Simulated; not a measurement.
## Stack of 2H-MoS2 under 2H-WS2, upper layer turned by 180° in a perpendicular field

Aim: how the stack of 2H-MoS2 under 2H-WS2, upper layer turned by 180° screens a field along its normal, and what the field does to its bands. A positive field points along +c.

Program: an electronic-structure code. Level of theory: plane-wave DFT, PBE-D3(BJ), built-in PAW. Results are calculated unless marked as measured.

### 1. Starting point

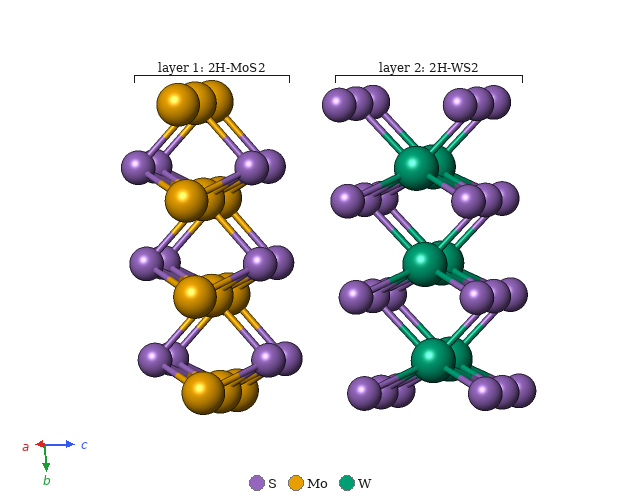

The starting structure, seen from the side, with the c axis across the page (sulfur purple, molybdenum orange, tungsten teal). 2×3×1 cells are drawn. Bonds to atoms that aren't drawn are left out. Some periodic images of atoms are drawn too.

The cell holds 6 atoms: 4 S, 1 Mo and 1 W. Its edges and angles: a = 3.180 Å, b = 3.180 Å, c = 50.438 Å, α = 90.0°, β = 90.0°, γ = 120.0°. Regions: layer 1: 2H-MoS2, 3 atoms (2 S and 1 Mo); layer 2: 2H-WS2, 3 atoms (2 S and 1 W). Vacuum lies along c.

### 2. Relaxing the slab

The starting cell is a guess, so the in-plane lattice and the atoms are relaxed first, with the slab cut off from its images along the normal.

Contents of input.yaml:

```yaml
crystal:
  lattice:
    - [3.18, 0.0, 0.0]
    - [-1.59, 2.753960784, 0.0]
    - [0.0, 0.0, 50.4382179688]
  atoms:
    - { symbol: S, position: [0.3333333333, 0.6666666667, 0.4034638974] }
    - { symbol: Mo, position: [0.0, 0.0, 0.4358064133] }
    - { symbol: S, position: [0.3333333333, 0.6666666667, 0.4681489293] }
    - { symbol: S, position: [0.0, 0.0, 0.5276276365] }
    - { symbol: W, position: [0.3333333333, 0.6666666667, 0.5620818696] }
    - { symbol: S, position: [0.0, 0.0, 0.5965361026] }
  periodic: [true, true, false]
kpoints:
  mp_grid: { grid: [12, 12, 1] }
hamiltonian:
  xc: pbe
  dispersion: d3bj
scf:
  occupations: { method: fermi_dirac, width: 0.05 }
  convergence: { dr2_threshold: 1.0e-09 }
relax:
  f_tol: 0.004
  max_steps: 90
  cell: {}
output:
  write_potential: true
  write_density: true
  volumetric_format: npy
```

Command:

```
$ dft run input.yaml --threads 2 --pin off --max-ram 3072MiB --backend cpu --events-out ev --progress --plain --runs-dir out
```

Numbers of over 12 decimals in the logs are rounded to 6 here.

What it wrote:

```text
Warning: relax.cell: scf.convergence.dr2_threshold = 1e-9 eV is looser than the 1.54005194372e-10 eV advised for a relaxation that steers and ends on the stress (1e-10 eV for each atom of the cell: 6, times the square of relax.cell.stress_2d_tol = 0.05 N/m over 19.7 Å (the atoms' height at the walk's start and 5 Å past either face), 2.533e-2 GPa, over a crystal's default 0.05). What an SCF threshold leaves in a stress goes as its square root, and in the free energy as the threshold itself, and one threshold admits the most on a small cell: [figures from the program's tests cut] Set scf.convergence.dr2_threshold to 1.54005194372e-10 eV or tighter. [rest of the remark cut]
Engine: dft, x86_64-unknown-linux-gnu
Pseudopotentials: kind: paw
Pseudopotential: S, paw, valence charge 6, recommended cutoff 420 eV (normal), S.paw
Pseudopotential: Mo, paw, valence charge 14, recommended cutoff 420 eV (normal), Mo.paw
Pseudopotential: W, paw, valence charge 14, recommended cutoff 420 eV (normal), W.paw
Functional definition: PBE
  parameter kappa = 0.804
  parameter beta = 0.066725
  exchange = pbe_x(kappa = kappa, mu = beta*pi^2/3)
  correlation = pbe_c(beta = beta)
Crystal: 6 atoms, lattice volume = 441.718 Å³
Basis set: ecut = 420 eV, 8677 PW (Γ), exchange–correlation on 48×48×720 points (8 copies of the dense FFT grid, shifted against one another)
Bands: 32, of which v1, the nominal top of the filled ones, is band 26 counted from 1 (25 counted from 0)
Symmetry: 6 space group operations
Space group: P3m1 (ITA 156), of the structure as read, at distance tolerance 7.6e-5 Å
k-points: 19 of 144 (time reversal used)
Non-local potential: S, projectors of the file, l = 0: 2, l = 1: 2, l = 2: 2
Non-local potential: Mo, projectors of the file, l = 0: 3, l = 1: 2, l = 2: 2, l = 3: 1
Non-local potential: W, projectors of the file, l = 0: 3, l = 1: 2, l = 2: 2, l = 3: 1
PAW form: soft (Blöchl's): semilocal exchange-correlation on the pseudo side does not see the compensation charge
PAW one-centre angular grid: S, 110 points (default); XC on 64 Gauss nodes
PAW one-centre angular grid: Mo, 590 points (default); XC on 64 Gauss nodes
PAW one-centre angular grid: W, 590 points (default); XC on 64 Gauss nodes
Initial density: superposition of atomic densities (neutral atoms: chi_scale 0, normalization atom), corrected by the library's trained network
Initial wavefunctions: pseudopotential atomic-orbital guess
Functional: x = pbe(κ = 0.804, μ = 0.219515), c = pbe(β = 0.066725)
SCF iter   1: F=—  HF=-18955.787137 eV  |F-HF|=—  |Δ(HF+E_count)|=         —  Δρ=2.82e-3  dr2=1.09e-1  ethr=1.77e-3  ⟨swp⟩=15.2  Hψ=4638  notcnv=0
preconditioner: auto → Resta (q_TF=auto, 1.910 Å⁻¹)  ε∞=3.0  [insulator: Δε(μ)=1.252 eV  Ē_g=7.575 eV  σ=0.050 eV  W_gap=1.00  n_scr=30 (ndim 8)  ℏωp=10.6 eV  f_vac=0.732  D(μ)=0.00/eV (n_scr^D=0)  ε∞_Penn≈3.0  vacuum switching on, ρ_ref=4.2e-3 e/Å³]
SCF iter   2: F=—  HF=-18955.805502 eV  |F-HF|=—  |Δ(HF+E_count)|=   1.84e-2  Δρ=2.55e-3  dr2=2.00e-1  ethr=2.10e-4  ⟨swp⟩=4.3  Hψ=1483  notcnv=0  defer=14
SCF iter   3: F=—  HF=-18955.790109 eV  |F-HF|=—  |Δ(HF+E_count)|=   1.54e-2  Δρ=1.38e-3  dr2=3.60e-3  ethr=2.10e-4  ⟨swp⟩=3.2  Hψ=972  notcnv=0  defer=14
SCF iter   4: F=—  HF=-18955.795144 eV  |F-HF|=—  |Δ(HF+E_count)|=   5.03e-3  Δρ=5.47e-4  dr2=5.25e-3  ethr=6.93e-6  ⟨swp⟩=3.4  Hψ=1521  notcnv=0  defer=14
SCF iter   5: F=—  HF=-18955.794644 eV  |F-HF|=—  |Δ(HF+E_count)|=   5.00e-4  Δρ=1.47e-4  dr2=3.27e-4  ethr=6.93e-6  ⟨swp⟩=2.8  Hψ=966  notcnv=0  defer=12
SCF iter   6: F=—  HF=-18955.794645 eV  |F-HF|=—  |Δ(HF+E_count)|=   1.25e-6  Δρ=7.55e-5  dr2=1.38e-4  ethr=6.28e-7  ⟨swp⟩=3.6  Hψ=1315  notcnv=0  defer=12
SCF iter   7: F=—  HF=-18955.794640 eV  |F-HF|=—  |Δ(HF+E_count)|=   5.75e-6  Δρ=3.48e-5  dr2=2.41e-5  ethr=2.65e-7  ⟨swp⟩=2.5  Hψ=893  notcnv=0  defer=11
SCF iter   8: F=—  HF=-18955.794647 eV  |F-HF|=—  |Δ(HF+E_count)|=   6.89e-6  Δρ=1.71e-5  dr2=4.69e-6  ethr=4.64e-8  ⟨swp⟩=2.6  Hψ=899  notcnv=0  defer=10
SCF iter   9: F=—  HF=-18955.794517 eV  |F-HF|=—  |Δ(HF+E_count)|=   1.29e-4  Δρ=1.08e-5  dr2=1.52e-6  ethr=9.03e-9  ⟨swp⟩=3.3  Hψ=1149  notcnv=0  defer=10
SCF iter  10: F=—  HF=-18955.794517 eV  |F-HF|=—  |Δ(HF+E_count)|=   4.09e-8  Δρ=2.86e-6  dr2=1.08e-7  ethr=2.92e-9  ⟨swp⟩=2.8  Hψ=963  notcnv=0  defer=10
SCF iter  11: F=—  HF=-18955.794517 eV  |F-HF|=—  |Δ(HF+E_count)|=   1.09e-8  Δρ=1.44e-6  dr2=4.25e-8  ethr=2.08e-10  ⟨swp⟩=3.2  Hψ=1248  notcnv=0  defer=10
SCF iter  12: F=—  HF=-18955.794517 eV  |F-HF|=—  |Δ(HF+E_count)|=   1.02e-9  Δρ=7.05e-7  dr2=1.37e-8  ethr=8.18e-11  ⟨swp⟩=2.7  Hψ=925  notcnv=0  defer=10
SCF iter  13: F=-18955.794517 eV  HF=-18955.794517 eV  |F-HF|=4.62e-10  |Δ(HF+E_count)|=  6.80e-10  Δρ=1.65e-7  dr2=3.11e-10  ethr=1.92e-12  ⟨swp⟩=11.9  Hψ=5887  notcnv=0
SCF 1 converged in 13 iterations: F = -18955.794517 eV  dr2 = 3.11e-10
  greatest PAW one-centre occupation: 1.000 electrons in one spin orbital (limit 2), on the W atom at site 4 (counted from 0), in its partial waves of l = 0
relax step   1: F+E_penalty+E_count = -18955.79451716 eV  Δ(F+E_penalty+E_count) = +0.000e0 eV  max|allowed force component| = 2.684e0 eV/Å  Δτ_max = 0.0000 Å  P = -10.292 N/m  Ω = 441.718 Å³  fix = [c, alpha, beta]  reactions: c -0.000 N/m  (13 SCF iters, accepted)
Crystal: 6 atoms, lattice volume = 438.066 Å³
Basis set: ecut = 420 eV, 8485 PW (Γ), exchange–correlation on 48×48×720 points (8 copies of the dense FFT grid, shifted against one another)
Initial density: handed on by an earlier stage of this run
Initial wavefunctions: those handed on with the density
iter 1 solved again at ethr=4.71e-4 eV; its pass at ethr=3.10e-3 eV (dr2=2.45e-1 eV) is discarded
SCF iter   1: F=—  HF=-18956.420420 eV  |F-HF|=—  |Δ(HF+E_count)|=         —  Δρ=6.25e-3  dr2=2.86e-1  ethr=4.71e-4  ⟨swp⟩=2.0  Hψ=5138  notcnv=0
eigensolver tolerance schedule calibrated: the retry pair's looser diagonalisation under-reported the residual by θ = 0.15 (0.18/decade); ethr = c·dr2/N_el runs at the constant in force after the calibration composes with the one it found (an armed cap, an earlier calibration), c = 3.2e-2
preconditioner: auto → Resta (q_TF=auto, 1.913 Å⁻¹)  ε∞=2.7  [insulator: Δε(μ)=1.240 eV  Ē_g=8.056 eV  σ=0.050 eV  W_gap=1.00  n_scr=30 (ndim 8)  ℏωp=10.6 eV  f_vac=0.739  D(μ)=0.00/eV (n_scr^D=0)  ε∞_Penn≈2.7  vacuum switching on, ρ_ref=4.7e-3 e/Å³]
SCF iter   2: F=—  HF=-18956.384488 eV  |F-HF|=—  |Δ(HF+E_count)|=   3.59e-2  Δρ=3.48e-3  dr2=1.09e-1  ethr=1.74e-4  ⟨swp⟩=4.2  Hψ=1510  notcnv=0  defer=1
[...]
SCF iter   5: F=—  HF=-18956.400348 eV  |F-HF|=—  |Δ(HF+E_count)|=   3.68e-4  Δρ=4.67e-4  dr2=2.43e-3  ethr=8.28e-6  ⟨swp⟩=3.8  Hψ=1416  notcnv=0  defer=8
SCF iter   6: F=—  HF=-18956.400253 eV  |F-HF|=—  |Δ(HF+E_count)|=   9.50e-5  Δρ=1.99e-4  dr2=4.79e-4  ethr=4.68e-6  ⟨swp⟩=2.7  Hψ=1074  notcnv=0  defer=8
SCF iter   7: F=—  HF=-18956.400205 eV  |F-HF|=—  |Δ(HF+E_count)|=   4.82e-5  Δρ=9.49e-5  dr2=3.96e-5  ethr=9.21e-7  ⟨swp⟩=3.2  Hψ=1143  notcnv=0  defer=8
SCF iter   8: F=—  HF=-18956.400230 eV  |F-HF|=—  |Δ(HF+E_count)|=   2.56e-5  Δρ=6.64e-5  dr2=3.88e-5  ethr=7.62e-8  ⟨swp⟩=3.6  Hψ=1498  notcnv=0  defer=8
SCF iter   9: F=—  HF=-18956.400223 eV  |F-HF|=—  |Δ(HF+E_count)|=   7.10e-6  Δρ=3.97e-5  dr2=9.02e-6  ethr=7.47e-8  ⟨swp⟩=2.4  Hψ=806  notcnv=0  defer=8
SCF iter  10: F=—  HF=-18956.400224 eV  |F-HF|=—  |Δ(HF+E_count)|=   1.29e-6  Δρ=6.81e-6  dr2=2.34e-7  ethr=1.73e-8  ⟨swp⟩=3.1  Hψ=1177  notcnv=0  defer=8
SCF iter  11: F=—  HF=-18956.400088 eV  |F-HF|=—  |Δ(HF+E_count)|=   1.36e-4  Δρ=1.89e-6  dr2=2.07e-8  ethr=4.50e-10  ⟨swp⟩=3.9  Hψ=1559  notcnv=0  defer=8
SCF iter  12: F=—  HF=-18956.400088 eV  |F-HF|=—  |Δ(HF+E_count)|=   1.98e-8  Δρ=5.75e-7  dr2=3.79e-9  ethr=3.99e-11  ⟨swp⟩=3.7  Hψ=1425  notcnv=0  defer=8
SCF iter  13: F=—  HF=-18956.400088 eV  |F-HF|=—  |Δ(HF+E_count)|=   1.21e-9  Δρ=4.40e-7  dr2=6.19e-9  ethr=1.92e-12  ⟨swp⟩=13.8  Hψ=5714  notcnv=0
SCF iter  14: F=-18956.400088 eV  HF=-18956.400088 eV  |F-HF|=9.46e-11  |Δ(HF+E_count)|=  4.40e-10  Δρ=1.31e-7  dr2=1.29e-10  ethr=1.92e-12  ⟨swp⟩=10.0  Hψ=4767  notcnv=0
SCF 3 converged in 14 iterations: F = -18956.400088 eV  dr2 = 1.29e-10
relax step   3: F+E_penalty+E_count = -18956.40008832 eV  Δ(F+E_penalty+E_count) = -3.617e-2 eV  max|allowed force component| = 1.320e-1 eV/Å  Δτ_max = 0.1926 Å  P = +0.208 N/m  Ω = 433.204 Å³  energy of the carried Pulay correction = +2.657e-4 eV  fix = [c, alpha, beta]  reactions: c +0.000 N/m  (14 SCF iters, accepted)
[...]
relax step   4: F+E_penalty+E_count = -18956.40166883 eV  Δ(F+E_penalty+E_count) = -1.581e-3 eV  max|allowed force component| = 7.451e-3 eV/Å  Δτ_max = 0.0127 Å  P = -0.004 N/m  Ω = 434.667 Å³  energy of the carried Pulay correction = +2.197e-4 eV  fix = [c, alpha, beta]  reactions: c -0.000 N/m  (10 SCF iters, accepted)
[...]
relax step   5: F+E_penalty+E_count = -18956.40167168 eV  Δ(F+E_penalty+E_count) = -2.852e-6 eV  max|allowed force component| = 8.190e-3 eV/Å  Δτ_max = 0.0091 Å  P = -0.013 N/m  Ω = 434.602 Å³  energy of the carried Pulay correction = +2.217e-4 eV  fix = [c, alpha, beta]  reactions: c -0.000 N/m  (10 SCF iters, accepted)
[...]
relax step   6: F+E_penalty+E_count = -18956.40169320 eV  Δ(F+E_penalty+E_count) = -2.152e-5 eV  max|allowed force component| = 8.008e-4 eV/Å  Δτ_max = 0.0040 Å  P = +0.001 N/m  Ω = 434.613 Å³  energy of the carried Pulay correction = +2.214e-4 eV  fix = [c, alpha, beta]  reactions: c +0.000 N/m  (10 SCF iters, accepted)
Initial wavefunctions: pseudopotential atomic-orbital guess (no wavefunctions were taken with the density)
iter 1 solved again at ethr=9.71e-8 eV; its pass at ethr=3.10e-3 eV (dr2=5.05e-5 eV) is discarded
SCF iter   1: F=—  HF=-18956.401542 eV  |F-HF|=—  |Δ(HF+E_count)|=         —  Δρ=1.22e-5  dr2=9.66e-8  ethr=9.71e-8  ⟨swp⟩=7.2  Hψ=8343  notcnv=0
SCF iter   2: F=—  HF=-18956.401452 eV  |F-HF|=—  |Δ(HF+E_count)|=   8.94e-5  Δρ=6.12e-6  dr2=2.81e-8  ethr=1.86e-10  ⟨swp⟩=5.1  Hψ=2082  notcnv=0
SCF iter   3: F=—  HF=-18956.401452 eV  |F-HF|=—  |Δ(HF+E_count)|=   1.83e-8  Δρ=1.95e-6  dr2=5.15e-8  ethr=5.41e-11  ⟨swp⟩=3.0  Hψ=1322  notcnv=0
SCF iter   4: F=—  HF=-18956.401452 eV  |F-HF|=—  |Δ(HF+E_count)|=   4.22e-9  Δρ=4.98e-7  dr2=1.50e-9  ethr=5.41e-11  ⟨swp⟩=2.4  Hψ=915  notcnv=0
SCF iter   5: F=-18956.401452 eV  HF=-18956.401452 eV  |F-HF|=9.82e-11  |Δ(HF+E_count)|=  3.89e-10  Δρ=2.47e-7  dr2=3.00e-10  ethr=1.92e-12  ⟨swp⟩=17.2  Hψ=6055  notcnv=0
SCF 7 converged in 5 iterations: F = -18956.401452 eV  dr2 = 3.00e-10
relax step   7: F+E_penalty+E_count = -18956.40145237 eV  Δ(F+E_penalty+E_count) = +2.408e-4 eV  max|allowed force component| = 8.053e-4 eV/Å  Δτ_max = 0.0000 Å  P = +0.004 N/m  Ω = 434.613 Å³  fix = [c, alpha, beta]  reactions: c +0.000 N/m  stress off target by 4.32e-3 N/m on what of the cell is left free  SCF on the basis re-selected at this cell (its energy is not comparable with the rows above)  (5 SCF iters)
basis re-selected at this cell: Δ(F+E_penalty+E_count) = +2.408e-4 eV, ΔP = +0.003 N/m vs the last step (what re-selecting the basis moved, of the pressure what is left beyond the Pulay correction that the steps carried, after the strain that the cell walked since its last selection, with what the two solves' SCF thresholds leave and, on support functions, any second-order correction that the steps lacked; it is no m [...]
SCF converged after 5 iterations
Free energy (F): -18956.401452 eV
Harris-Foulkes:  -18956.401452 eV  (|F-HF|=9.82e-11)
Internal energy: -18956.401452 eV  (E = F + TS)
E sigma→0 (E₀):  -18956.401452 eV
Entropy (-TS):   -0.000000 eV (-0.000 meV/atom)
Fermi energy:    -4.774385 eV
--- Per-component energies (eV) ---
  E_band       = -1198.662262
  E_kinetic    = 1323.490266
  E_local      = -254801.930982  (includes V_loc(G=0)·N_el)
  E_nonlocal   = 256.551410
  E_hartree    = 126566.199252
  E_xc         = -841.133485
  E_vxc        = -820.666288  (∫ρ·V_xc dr)
  E_paw        = -14164.717286  (= ΣΔE_a)
  E_vpaw       = -288.501919  (= ΣTr[D̂ρ^β])
  E_aug_tail   = -0.000022  (compensation charges beyond the density's cutoff)
  E_ewald      = 122707.373127
  E_disp       = -2.233732  (pairwise vdW)
  E_smearing   = -0.000000  (= −TS)
  E_closure    = -0.000000  (closes the sum)
  Σ components = -18956.401452   (vs F -18956.401452, Δ=0.00e0)
--- Forces (eV/Å), atoms counted from 1 ---
  atom   1  S      0.00000000    -0.00000000    -0.00040717
  atom   2  Mo     0.00000000    -0.00000000     0.00080511
  atom   3  S      0.00000000    -0.00000000     0.00038995
  atom   4  S     -0.00000000     0.00000000    -0.00009284
  atom   5  W      0.00000000    -0.00000000    -0.00046916
  atom   6  S     -0.00000000     0.00000000    -0.00022715
  max |Σ_I F_I| component: 1.26e-6 eV/Å
--- 2D stress c σ (N/m, compression-positive) ---
        0.004317       0.000000       0.000000
        0.000000       0.004317       0.000000
        0.000000       0.000000       0.000000
  P = ½ c Tr σ = 0.0043 N/m
--- Band table (eV; the first three rows and the last of 19) ---
  k-point 0: bands = [... 22 lower, -7.2678, -7.2500, -6.1090, -5.3417, -3.0797, -3.0797, -2.8595, -2.8595, ... 2 higher]
  k-point 1: bands = [... 22 lower, -7.2180, -6.8693, -6.1260, -5.5010, -3.2036, -3.0941, -2.9832, -2.8965, ... 2 higher]
  k-point 2: bands = [... 22 lower, -7.2578, -6.8298, -6.2763, -6.0014, -3.5895, -3.3250, -3.2537, -3.1175, ... 2 higher]
  k-point 18: bands = [... 22 lower, -8.0841, -8.0708, -5.9300, -5.7030, -4.1331, -3.7656, -3.0552, -2.3240, ... 2 higher]
  the weakly bound empty levels are not read free of the cell's end (no_gap_told)
--- Relaxed structure (6 steps of the walk, 6 accepted, 1 SCFs on fresh bases) ---
  F+E_penalty+E_count = -18956.40145237 eV   max|allowed force component| = 8.053e-4 eV/Å   (the final SCF, on the basis selected at the relaxed cell)
  cell:  # Å, volume = 434.6129 Å³
    - [3.154323, -9.502538815618968e-19, 0]
    - [-1.577161, 2.731724, 0]
    - [0, 0, 50.4382179688]
  atoms:
    - { symbol: S, position: [0.333333, 0.666667, 0.407684] }
    - { symbol: Mo, position: [8.625010979550822e-18, -2.775557561562892e-17, 0.438745] }
    - { symbol: S, position: [0.333333, 0.666667, 0.469772] }
    - { symbol: S, position: [8.071219709697871e-19, -2.7755575615628907e-17, 0.527903] }
    - { symbol: W, position: [0.333333, 0.666667, 0.559143] }
    - { symbol: S, position: [-1.795788531258e-17, -2.7755575615628914e-17, 0.590417] }
```

Run time: 5.1 min. Hardware: 2 threads of Intel Xeon at 2.50GHz (Skylake/Cascade Lake), shared host; peak memory 0.76 GiB.

Step by step:

```
step  energy less that of the first step (eV)  largest force component (eV/Å)  volume (Å³)
   1                                   0.0000                          2.6843       441.72
   2                                  -0.5694                          0.6142       438.07
   3                                  -0.6056                          0.1320       433.20
   4                                  -0.6072                          0.0075       434.67
   5                                  -0.6072                          0.0082       434.60
   6                                  -0.6072                          0.0008       434.61
  7*                                  -0.6069                          0.0008       434.61
```

Relaxation steps marked * repeat the geometry before them on a plane-wave basis chosen anew for their cell, so energy and pressure can jump there.

Forces are held to the 6 operations that the run works with; a distortion that breaks them can't arise in this run.

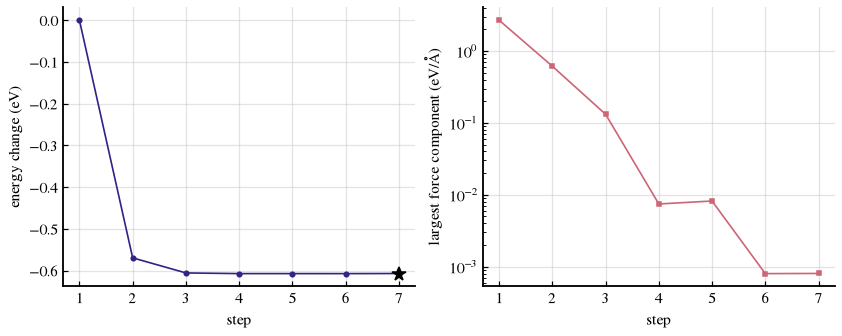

Energy and largest force along the relaxation. Stars mark steps on a basis chosen anew.

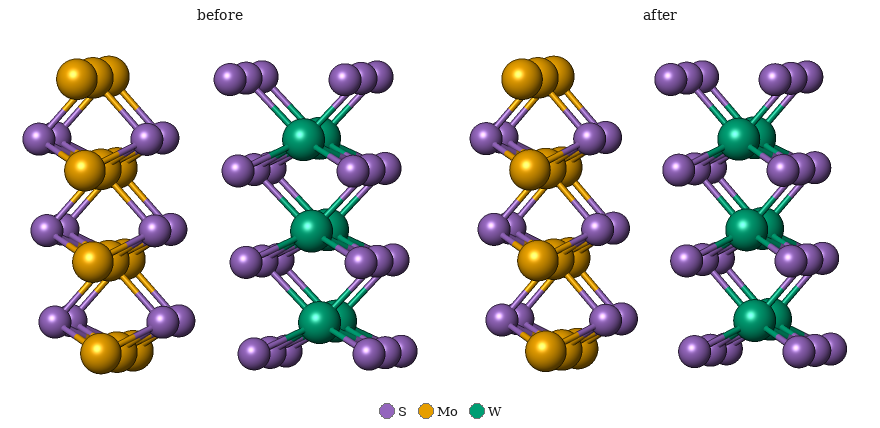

Before and after, at one scale. Bonds to atoms that aren't drawn are left out.

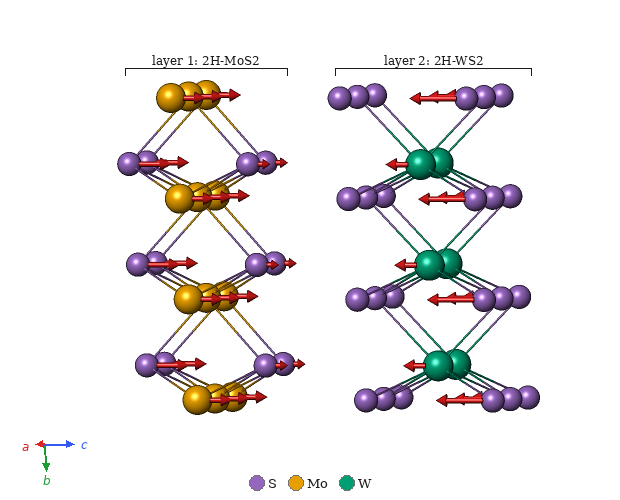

Displacements in the relaxation, exaggerated, measured against the changing cell; the longest in the cell stands for 0.31 Å. Bonds to atoms that aren't drawn are left out. 2×3×1 cells are drawn. Some periodic images of atoms are drawn too.

```
cell as run  before  after  change
      a (Å)   3.180  3.154  -0.8 %
      b (Å)   3.180  3.154  -0.8 %
```

The atoms that moved most (Å, along periodic axes as changes of fractional coordinates times the final cell, across vacuum about the mean position):

```
atom     dx     dy      dz  length
  S6  0.000  0.000  -0.309   0.309
  S1  0.000  0.000   0.213   0.213
 Mo2  0.000  0.000   0.148   0.148
  W5  0.000  0.000  -0.148   0.148
  S3  0.000  0.000   0.082   0.082
  S4  0.000  0.000   0.014   0.014
```

Final coordinates:

```xyz
6
Lattice="3.1543 0.0000 0.0000 -1.5772 2.7317 0.0000 0.0000 0.0000 50.4382" Properties=species:S:1:pos:R:3
S     0.0000    1.8211   20.5628
Mo    0.0000    0.0000   22.1295
S     0.0000    1.8211   23.6945
S     0.0000    0.0000   26.6265
W     0.0000    1.8211   28.2022
S     0.0000    0.0000   29.7796
```

The lattice constant a goes from 3.180 to 3.154 Å.

[end of part 1 of 2]

[Logs are printed without paths, hosts, clocks, repeated set-up lines and the standing remarks that a program may print on its own settings, such as how far it seeks lower states.]

[Hosts, paths, dates, database ids (printed as entryN), source tags and the programs' standing remarks are cut or masked in the printed files.]

[Maps of the electrostatic potential energy from the program leave out the sawtooth potential of an applied field or a dipole correction, so their vacuum need not be flat; planar profiles and work functions include it.]
